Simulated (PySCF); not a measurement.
C5H7GeNO: NMR shielding calculation

- system: C5H7GeNO
- method: GIAO LDA/def2-SVPD NMR shielding, non-relativistic, gas phase (PySCF 2.14.0)

The geometry comes from this level: GFN2-xTB. Figures and captions count atoms from 1; the log counts them from 0 in places.

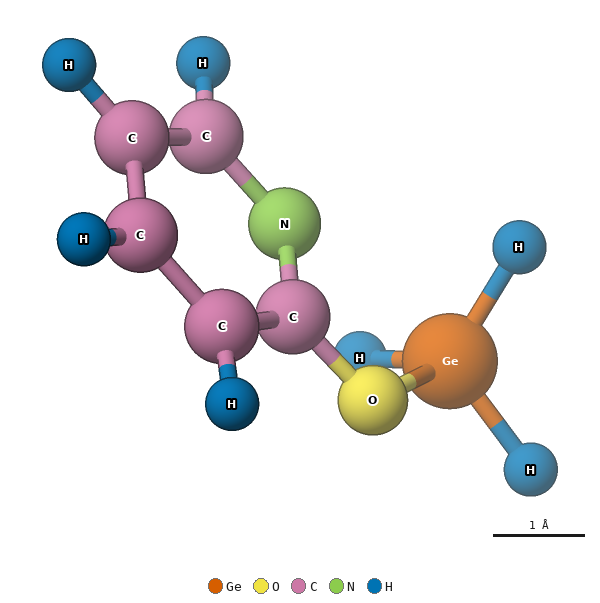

Fig. 1: The input geometry (ball-and-stick view, seen at a tilt). Sticks mark near contacts.

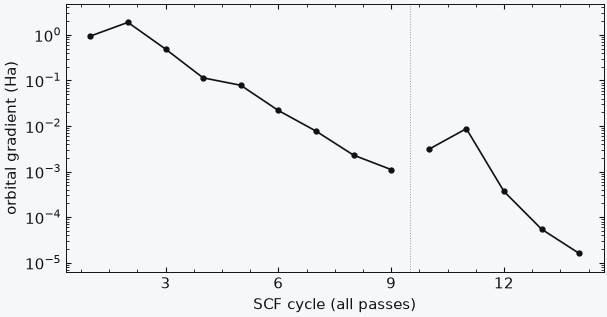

Fig. 2: Convergence of the self-consistent field: orbital gradient against the SCF cycle. The dotted line marks the change from a coarse to the final integration grid. The first 9 cycles use a coarse grid, the final grid takes over at cycle 10, and the field converges after 14 cycles in all.

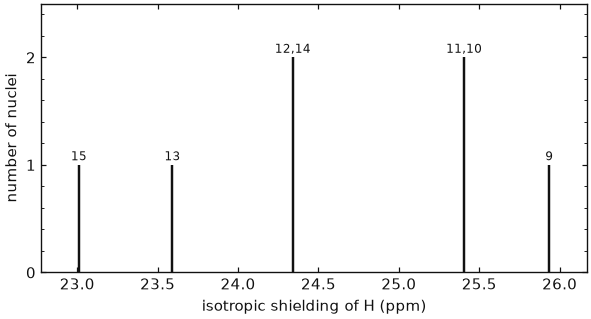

Fig. 3: Isotropic shieldings of the hydrogen nuclei in this fixed geometry, labelled by atom number; shielding grows to the right, so chemical shift grows to the left. The least shielded is H15 (23.0 ppm), the most shielded H9 (25.9 ppm).

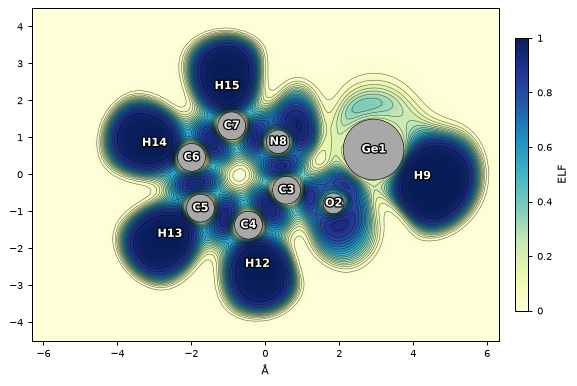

Fig. 4: Electron localisation function on the plane of atoms C6, C7 and N8. Grey discs, where drawn, cover atomic cores. The section cuts through Ge, O, C, N and H sites. C–O (1.32 Å): the ELF peaks at about 0.90 between the atoms (a polar covalent bond). C–N (1.33 Å): the ELF peaks at about 0.90 between the atoms, which marks localised, shared-pair bonding. C–C (1.38 Å): the ELF peaks at about 0.95 between the atoms (a covalent bond). Ge–O (1.82 Å): the ELF peaks at about 0.85 in the valence shell of O, 0.6 Å from its nucleus, and is about 0.35 at the midpoint.

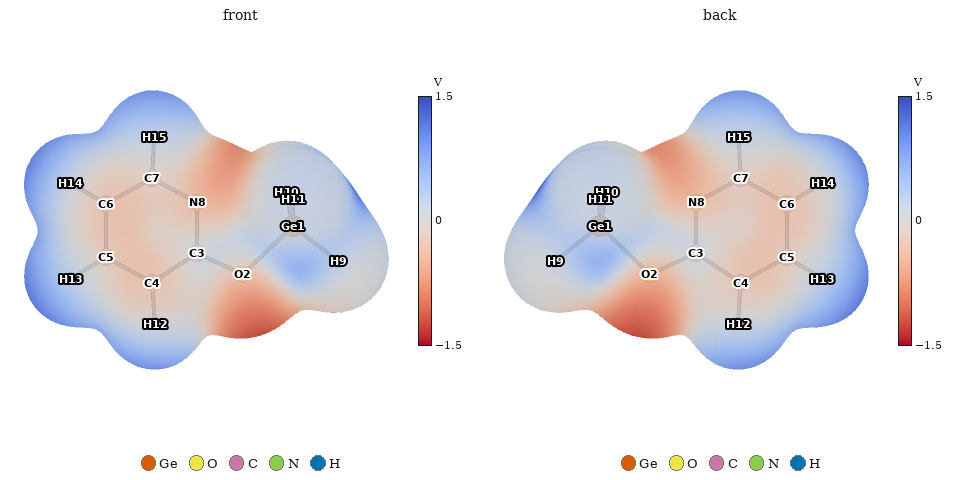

Fig. 5: The electrostatic potential painted on the density surface at 0.002 e/bohr³, seen face on and from behind; the colour scale runs from red (negative) to blue (positive). A positive charge is drawn to the negative regions and a negative charge to the positive ones. Its dipole moment is 1.44 D.

The input that produced these results follows, with the program's output.

**The input**
```
{"job": {"kind": "nmr", "xc": "LDA", "basis": "def2-SVPD", "pop": true}, "charge": 0, "multiplicity": 1}
Ge    -2.752294     0.131668     0.051706
O     -1.458280    -0.741758    -0.874867
C     -0.256082    -0.395883    -0.450606
C      0.905565    -0.934537    -1.008485
C      2.117813    -0.517206    -0.504321
C      2.143302     0.414597     0.529347
C      0.941275     0.888280     1.013939
N     -0.232344     0.493880     0.536902
H     -3.940492    -0.460716    -0.644063
H     -2.684249    -0.274859     1.484205
H     -2.629622     1.595809    -0.200245
H      0.826127    -1.653671    -1.807443
H      3.039049    -0.910432    -0.908669
H      3.076296     0.760252     0.944319
H      0.899522     1.612567     1.816370
```

The first line tells a small driver script what to run in PySCF; the rest is the geometry in Å.

Command:
```bash
OMP_NUM_THREADS=1 python <driver script> task.json out
```

**Output**
```
coarse grid: 60920 points
cycle   1  E = -2395.2189537426  dE =  6.183e-01  |g| = 9.396e-01  |ddm| = 1.155e+01
cycle   2  E = -2394.6960701444  dE =  5.229e-01  |g| = 1.883e+00  |ddm| = 4.810e+00
cycle   3  E = -2395.3162762745  dE = -6.202e-01  |g| = 4.890e-01  |ddm| = 3.487e+00
cycle   4  E = -2395.3639782953  dE = -4.770e-02  |g| = 1.141e-01  |ddm| = 9.046e-01
cycle   5  E = -2395.3658686102  dE = -1.890e-03  |g| = 7.840e-02  |ddm| = 3.387e-01
cycle   6  E = -2395.3672521399  dE = -1.384e-03  |g| = 2.197e-02  |ddm| = 2.070e-01
cycle   7  E = -2395.3673834401  dE = -1.313e-04  |g| = 7.756e-03  |ddm| = 6.858e-02
cycle   8  E = -2395.3673983201  dE = -1.488e-05  |g| = 2.299e-03  |ddm| = 1.864e-02
cycle   9  E = -2395.3673993673  dE = -1.047e-06  |g| = 1.108e-03  |ddm| = 6.798e-03
final grid: 128888 points
cycle  10  E = -2395.3673635457  dE =  2.105e-06  |g| = 3.076e-03  |ddm| = 2.240e-02
cycle  11  E = -2395.3673454650  dE =  1.808e-05  |g| = 8.755e-03  |ddm| = 2.354e-02
cycle  12  E = -2395.3673660369  dE = -2.057e-05  |g| = 3.685e-04  |ddm| = 1.762e-02
cycle  13  E = -2395.3673660679  dE = -3.095e-08  |g| = 5.463e-05  |ddm| = 6.582e-04
cycle  14  E = -2395.3673660687  dE = -7.913e-10  |g| = 1.605e-05  |ddm| = 1.436e-04
converged SCF energy = -2395.3673660687

GIAO shielding tensors (ppm)
atom      isotropic    diamagn.    paramagn.     s11        s22        s33       span
  0 Ge    1504.880    2759.817   -1254.936   1394.538   1454.289   1665.814    271.275
  1 O      183.323     348.941    -165.618    107.174    213.849    228.946    121.773
  2 C       29.876     266.812    -236.936    -41.914     15.268    116.272    158.186
  3 C       82.414     292.909    -210.496      3.607     69.825    173.810    170.203
  4 C       56.410     313.310    -256.900    -49.210     31.083    187.357    236.567
  5 C       77.892     296.780    -218.888    -23.099     71.970    184.804    207.903
  6 C       46.824     264.599    -217.775    -46.436     36.872    150.036    196.472
  7 N      -15.802     274.182    -289.984   -203.592    -76.146    232.332    435.924
  8 H       25.936      29.358      -3.422     19.124     21.385     37.299     18.175
  9 H       25.407      29.691      -4.284     18.685     21.381     36.156     17.472
 10 H       25.405      29.683      -4.279     18.682     21.377     36.155     17.473
 11 H       24.323      36.311     -11.989     20.770     23.799     28.400      7.630
 12 H       23.592      13.807       9.786     21.013     22.748     27.016      6.003
 13 H       24.358      30.105      -5.747     22.063     23.578     27.434      5.370
 14 H       23.011      35.407     -12.397     18.736     23.190     27.106      8.370
```

**Results in brief**

| quantity | value |
| --- | --- |
| outcome | converged |
| total energy | −2395.367366 hartree |
| HOMO | −6.07 eV |
| LUMO | −2.03 eV |
| dipole moment | 1.44 D |
| isotropic shielding, Ge | 1504.9 ppm |
| isotropic shielding, O | 183.3 ppm |
| isotropic shielding, C | 29.9 to 82.4 ppm |
| isotropic shielding, N | −15.8 ppm |
| isotropic shielding, H | 23.0 to 25.9 ppm |
| hardware | 1 CPU thread, shared host |
| wall time | 60 s |
| peak memory | 1 GiB |

Settings chosen away from the usual ones: LDA/def2-SVPD. Spin–orbit coupling is left out, which matters for the heavy atoms.

Hardware used: one thread of Arm Neoverse V1. The machine was shared with other jobs.
